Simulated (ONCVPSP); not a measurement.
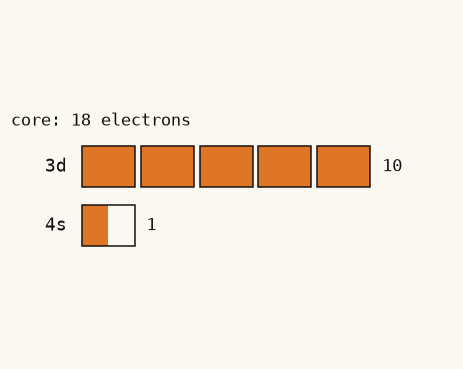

*The valence shells of the reference configuration: a box for each of the 2l + 1 orbitals, shaded by the share of the shell that is filled, with the electron count at the right.*

## Zn: pseudopotential generation

- system: zinc (Zn, Z = 30), core [Ar], reference valence 3d10 4s1 (an ion of charge +1), valence charge 12.
- method: ONCV potential, LDA (Perdew-Wang 92), scalar-relativistic, made with ONCVPSP 4.0.1

## Input
```
# ATOM AND REFERENCE CONFIGURATION
# atsym  z   nc   nv     iexc    psfile
  Zn 30.00    5    2  -001012      upf
#
#   n    l    f
    1    0    2.00
    2    0    2.00
    2    1    6.00
    3    0    2.00
    3    1    6.00
    3    2   10.00
    4    0    1.00
#
# PSEUDOPOTENTIAL AND OPTIMIZATION
# lmax
    3
#
#   l,   rc,      ep,       ncon, nbas, qcut
    0    2.05    0.00    4    8    3.60
    1    1.75    0.05    3    7    4.20
    2    1.35    0.00    4    8   12.40
    3    1.75    0.06    4    7    7.30
#
# LOCAL POTENTIAL
# lloc, lpopt,  rc(5),   dvloc0
    4    5    0.90   -1.00
#
# VANDERBILT-KLEINMAN-BYLANDER PROJECTORs
# l, nproj, debl
    0    3    0.60
    1    2    1.90
    2    1    0.90
    3    2    0.50
#
# MODEL CORE CHARGE
# icmod, fcfact, rcfact
    0    0.00    0.00
#
# LOG DERIVATIVE ANALYSIS
# epsh1, epsh2, depsh
   -2.00    5.00    0.02
#
# OUTPUT GRID
# rlmax, drl
    6.00    0.01
#
# TEST CONFIGURATIONS
# ncnf
    4
# nvcnf
#   n    l    f
    2
    3    2   10.00
    4    0    2.00
#
    2
    3    2   10.00
    4    0    0.00
#
    2
    3    2    9.00
    4    0    0.00
#
    2
    3    2   10.00
    4    0    1.50
#
```

Hardware: 1 CPU thread, shared host.

Run as:
```bash
oncvpsp.x < Zn.dat > Zn.out
```

## The program's output (extracts)
```
ONCVPSP  (Optimized Norm-Conservinng Vanderbilt PSeudopotential)
scalar-relativistic version 4.0.1

#   n    l    f        energy (Ha)
    1    0    2.00    -3.4974330E+02
    2    0    2.00    -4.2840990E+01
    2    1    6.00    -3.7229276E+01
    3    0    2.00    -5.0853462E+00
    3    1    6.00    -3.4186790E+00
    3    2   10.00    -7.3944773E-01
    4    0    1.00    -5.2704220E-01

Reference configufation results
  iterations    29
  all-electron total energy (Ha)   -1.79294594D+03

Begin loop to  construct optimized pseudo wave functions
and semi-local pseudopoentials for all angular momenta

   Wellstate for l =  0  n =  5
     eigenvalue =   0.0730
     asymptotic potential =   0.5730
     half-point radius =  5.6971

   Wellstate for l =  0  n =  6
     eigenvalue =   0.6730
     asymptotic potential =   1.1730
     half-point radius =  5.9557

Calculating optimized projector #   1

 for l=   0

    Fraction of norm inside rc  0.403048
    Optimizing pswf for qcut=   3.60 a_B^-1,  ecut=   6.48 Ha
    Residual kinetic energy error=  5.96D-04 Ha

    Energy error per electron        Cutoff
         Ha          eV             Ha
         0.01000     0.27211        3.90
         0.00100     0.02721        5.98
         0.00010     0.00272       21.66
         0.00001     0.00027       40.10

Calculating optimized projector #   2

 for l=   0

    Fraction of norm inside rc  0.148344
    Optimizing pswf for qcut=   3.60 a_B^-1,  ecut=   6.48 Ha
    Residual kinetic energy error=  5.23D-04 Ha

    Energy error per electron        Cutoff
         Ha          eV             Ha
         0.01000     0.27211        3.83
         0.00100     0.02721        5.92
         0.00010     0.00272       11.86
         0.00001     0.00027       38.76

Calculating optimized projector #   3

 for l=   0

    Fraction of norm inside rc  0.100557
    Optimizing pswf for qcut=   3.60 a_B^-1,  ecut=   6.48 Ha
    Residual kinetic energy error=  9.57D-04 Ha

    Energy error per electron        Cutoff
         Ha          eV             Ha
         0.01000     0.27211        4.40
         0.00100     0.02721        6.58
         0.00010     0.00272       13.80
         0.00001     0.00027       36.46

WARNING wellstate: moderately localized bound state found for n= 4 l=  1
WARNING scattering state with energy  0.05000000
WARNING will be used for the first projector

   Wellstate for l =  1  n =  5
     eigenvalue =   0.0500
     asymptotic potential =   0.5500
     half-point radius =  8.9595

   Wellstate for l =  1  n =  6
     eigenvalue =   1.9500
     asymptotic potential =   2.4500
     half-point radius =  3.9766

Calculating optimized projector #   1

 for l=   1

    Fraction of norm inside rc  0.061496
    Optimizing pswf for qcut=   4.21 a_B^-1,  ecut=   8.84 Ha
    Residual kinetic energy error=  3.71D-05 Ha

    Energy error per electron        Cutoff
         Ha          eV             Ha
         0.01000     0.27211        1.50
         0.00100     0.02721        5.06
         0.00010     0.00272        7.86
         0.00001     0.00027       14.43

Calculating optimized projector #   2

 for l=   1

    Fraction of norm inside rc  0.111947
    Optimizing pswf for qcut=   4.21 a_B^-1,  ecut=   8.84 Ha
    Residual kinetic energy error=  3.26D-03 Ha

    Energy error per electron        Cutoff
         Ha          eV             Ha
         0.01000     0.27211        6.46
         0.00100     0.02721       43.97
         0.00010     0.00272       88.51

Calculating optimized projector #   1

 for l=   2

    Fraction of norm inside rc  0.841714
    Optimizing pswf for qcut=  12.39 a_B^-1,  ecut=  76.80 Ha
    Residual kinetic energy error=  1.01D-06 Ha

    Energy error per electron        Cutoff
         Ha          eV             Ha
         0.01000     0.27211       50.47
         0.00100     0.02721       59.20
         0.00010     0.00272       66.10
         0.00001     0.00027       71.40

   Wellstate for l =  3  n =  4
     eigenvalue =   0.0600
     asymptotic potential =   0.5600
     half-point radius = 13.9730

   Wellstate for l =  3  n =  5
     eigenvalue =   0.5600
     asymptotic potential =   1.0600
     half-point radius =  7.7258

Calculating optimized projector #   1

 for l=   3

    Fraction of norm inside rc  0.000488
    Optimizing pswf for qcut=   7.29 a_B^-1,  ecut=  26.56 Ha
    Residual kinetic energy error=  1.53D-08 Ha

    Energy error per electron        Cutoff
         Ha          eV             Ha
         0.01000     0.27211        0.69
         0.00100     0.02721        1.54
         0.00010     0.00272        3.94
         0.00001     0.00027       10.08

Calculating optimized projector #   2

 for l=   3

    Fraction of norm inside rc  0.011507
    Optimizing pswf for qcut=   7.29 a_B^-1,  ecut=  26.56 Ha
    Residual kinetic energy error=  6.61D-07 Ha

    Energy error per electron        Cutoff
         Ha          eV             Ha
         0.01000     0.27211        2.65
         0.00100     0.02721        6.97
         0.00010     0.00272       14.38
         0.00001     0.00027       20.88

Construct Vanderbilt / Kleinmman-Bylander projectors

B matrix Hermiticity error, ll=   0
   1   2    2.3421E-05
   1   3   -4.6279E-05
   2   3    1.7026E-05

  Orthonormal projector coefficients  8.3661E+01  8.3021E+00  6.4758E-01

B matrix Hermiticity error, ll=   1
   1   2    4.9847E-05

  Orthonormal projector coefficients  7.8368E+00  1.5510E+00

B matrix Hermiticity error, ll=   3
   1   2    1.0026E-07

  Orthonormal projector coefficients -6.5022E+00 -3.0004E+00

Pseudoatom total energy  -59.437824

Diagnostic tests using Vanderbilt-Kleinman-Bylander pseudopotentials
  1 or more projectors used as specified by nproj input data

   l    rcore       rmatch      e in        delta e   norm test  slope test

   0   2.0601126   2.1226621  -0.5270422  -0.0000012   1.0000257   1.0000469
   0   2.0601126   2.1226621   0.0729578   0.0000010   1.0000950   1.0000950
   0   2.0601126   2.1226621   0.6729578   0.0000007   1.0001368   1.0001368

   1   1.7528529   1.8060734   0.0500000  -0.0000761   0.9999331   0.9999331
   1   1.7528529   1.8060734   1.9500000   0.0004709   1.0001989   1.0001989

   2   1.3552902   1.3964398  -0.7394477  -0.0000037   0.9999959   1.0000098

   3   1.7528529   1.8060734   0.0600000   0.0000153   1.0000327   1.0000327
   3   1.7528529   1.8060734   0.5600000   0.0000223   1.0000463   1.0000463

 Testing for bound ghosts
   n   l    E NL Schr. Eq   E Basis Diag.   E Cutoff

       0                       -1.657181     81.80  WARNING - GHOST(-)
   1   0       -0.527043       -0.524729     81.80

   2   1       -0.293917       -0.255392     71.62

   3   2       -0.739451       -0.738207    140.76

   4   3       -0.032505        0.418185     94.80

 Testing for highly-localized positive-energy ghosts
       l    <radius>/rc     E Basis Diag.   E Cutoff

       0        0.508249      118.310908     81.80  WARNING - GHOST(+)

       1        0.341308        2.647240     71.62  WARNING - GHOST(+)

Test configuration 0

   n   l     f        eae           eps        diff
   1   0  2.0000 -349.74329990
   2   0  2.0000  -42.84098997
   2   1  6.0000  -37.22927650
   3   0  2.0000   -5.08534615
   3   1  6.0000   -3.41867902
   3   2 10.0000   -0.73944773   -0.73945146   -3.72D-06
   4   0  1.0000   -0.52704220   -0.52704342   -1.22D-06

    Total energies and differences
      AE_ref= -1.79294594D+03  AE_tst= -1.79294594D+03  dif=  0.00D+00
      PS_ref= -5.94378243D+01  PS_tst= -5.94378243D+01  dif=  2.27D-12
      PSP excitation error= -2.27D-12

Test configuration 1

   n   l     f        eae           eps        diff
   1   0  2.0000 -349.38344836
   2   0  2.0000  -42.48855167
   2   1  6.0000  -36.87619621
   3   0  2.0000   -4.72695777
   3   1  6.0000   -3.05987436
   3   2 10.0000   -0.38309772   -0.38447327   -1.38D-03
   4   0  2.0000   -0.22856357   -0.22850485    5.87D-05

    Total energies and differences
      AE_ref= -1.79294594D+03  AE_tst= -1.79332020D+03  dif= -3.74D-01
      PS_ref= -5.94378243D+01  PS_tst= -5.98120982D+01  dif= -3.74D-01
      PSP excitation error=  1.35D-05

Test configuration 2

   n   l     f        eae           eps        diff
   1   0  2.0000 -350.15965261
   2   0  2.0000  -43.24567287
   2   1  6.0000  -37.63496647
   3   0  2.0000   -5.49784886
   3   1  6.0000   -3.83154102
   3   2 10.0000   -1.14754769   -1.14506797    2.48D-03

    Total energies and differences
      AE_ref= -1.79294594D+03  AE_tst= -1.79225640D+03  dif=  6.90D-01
      PS_ref= -5.94378243D+01  PS_tst= -5.87483084D+01  dif=  6.90D-01
      PSP excitation error=  1.79D-05

Test configuration 3

   n   l     f        eae           eps        diff
   1   0  2.0000 -350.95085343
   2   0  2.0000  -44.05598746
   2   1  6.0000  -38.44329556
   3   0  2.0000   -6.26701871
   3   1  6.0000   -4.59331638
   3   2  9.0000   -1.87682394   -1.88186951   -5.05D-03

    Total energies and differences
      AE_ref= -1.79294594D+03  AE_tst= -1.79075350D+03  dif=  2.19D+00
      PS_ref= -5.94378243D+01  PS_tst= -5.72444912D+01  dif=  2.19D+00
      PSP excitation error= -8.92D-04

Test configuration 4

   n   l     f        eae           eps        diff
   1   0  2.0000 -349.55519280
   2   0  2.0000  -42.65709644
   2   1  6.0000  -37.04501825
   3   0  2.0000   -4.89824442
   3   1  6.0000   -3.23137037
   3   2 10.0000   -0.55362331   -0.55441628   -7.93D-04
   4   0  1.5000   -0.37254880   -0.37252720    2.16D-05

    Total energies and differences
      AE_ref= -1.79294594D+03  AE_tst= -1.79317043D+03  dif= -2.24D-01
      PS_ref= -5.94378243D+01  PS_tst= -5.96623414D+01  dif= -2.25D-01
      PSP excitation error=  1.93D-05
```

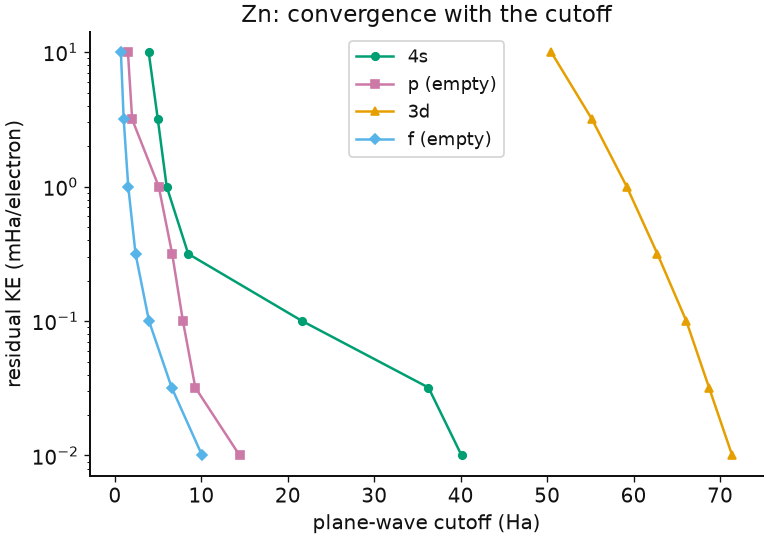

*Residual kinetic energy of the pseudo-waves (the first of each channel, and further valence shells) beyond the plane-wave cutoff, as the generator prints it.*

- Hardest wave at 1 mHa per electron: 3d, with rc = 1.35 bohr and qcut = 12.4 1/bohr. The optimisation minimises, but can't always remove, the kinetic energy above qcut²/2 = 76.9 Ha, and a larger rc would as a rule soften the wave at some cost in transferability.
- Cutoffs for the occupied states: 59 Ha for 1 mHa and 66 Ha for 0.1 mHa per electron. The first is set by 3d.
- Cutoffs for 1 mHa per electron: 3d: 59 Ha; 4s: 6.0 Ha; p (empty): 5.1 Ha; f (empty): 1.5 Ha. The potential isn't sound: its ghost test gives GHOST(-) flagged for s at -45.1 eV; GHOST(+) flagged for p at 72.0 eV (flags above 300 eV left out).

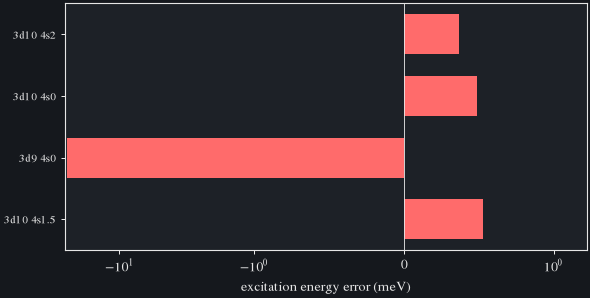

*Errors, all-electron minus pseudo, of the energies of valence configurations relative to the unpolarised reference 3d10 4s1.*

- Worst configuration: 3d9 4s0 (charge +3): the error is -24 meV on an all-electron energy of +59.66 eV relative to the reference, or 0.041 %.
- Configurations within 10 meV and within 50 meV: 3 and 4 of 4.
- Errors in meV: 3d10 4s2: +0.4; 3d10 4s0: +0.5; 3d9 4s0: -24; 3d10 4s1.5: +0.5.

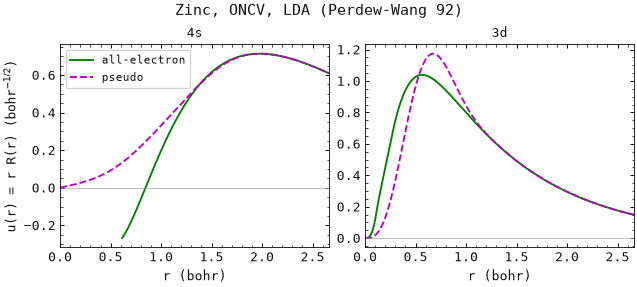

*All-electron valence functions (solid) with their pseudo partners (dashed). The innermost oscillations of some all-electron curves aren't drawn. Reference configuration 3d10 4s1.*

- Matching radii: 4s at 2.05 bohr; 3d at 1.35 bohr. The curves merge smoothly, so the plot gives these only roughly.
- Nodes of the pseudo-waves: 4s has no node; 3d has no node.
- Cutoffs needed: 59 Ha (loose) and 66 Ha (tight), as the cutoffs at which the residual kinetic energy of the hardest occupied pseudo-wave falls to 1 and 0.1 mHa per electron.

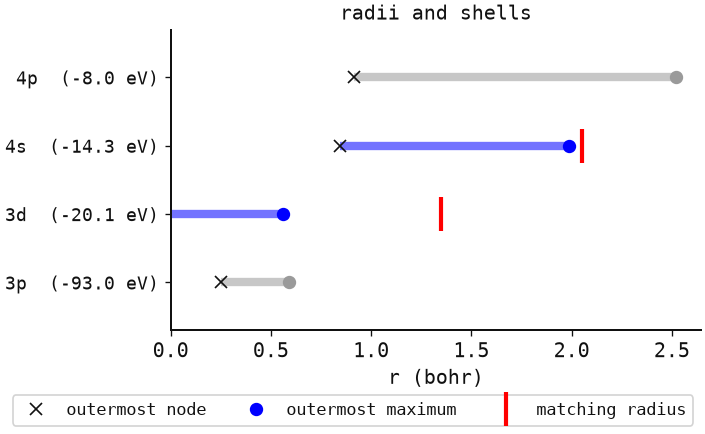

*Outer shells of the all-electron reference atom: each bar runs from the outermost node (or the nucleus) to the outermost maximum of u(r); the tick is the radius chosen for the pseudo-wave. Shells without a tick have no pseudo-wave of their own. Levels, nodes and maxima are from ld1.x, scalar-relativistic.*

- Radii against the shells: 3d: 1.35 bohr, outside the maximum; 4s: 2.05 bohr, outside the maximum.

## Summary

- outcome: generated, with a ghost state
- cutoffs needed: 59 Ha and 66 Ha (the cutoffs at which the residual kinetic energy of the hardest occupied pseudo-wave falls to 1 and 0.1 mHa per electron)
- ghost test: GHOST(-) flagged for s at -45.1 eV; GHOST(+) flagged for p at 72.0 eV (flags above 300 eV left out)
- largest excitation error: -24 meV (all-electron minus pseudo) for 3d9 4s0, out of 4 test configurations
- clearest signs, in the scattering phases, of states that the all-electron atom lacks: p near 2.6 Ha
- range over which the phases arctan(r R′/R) at the test radius agree within 0.05 rad (a looser test near the poles than one of phase shifts): p: up to about 2.6 Ha; d: up to about 1.1 Ha; f: over the whole range computed; s: not judged, the stored energies step over a narrow level
- wall time: 6.2 s

## Remarks

The potential has a bound ghost state, so it can't be used as it stands. Warnings of the program, in the generation or the tests: wellstate: moderately localized bound state found for n= 4 l= 1.
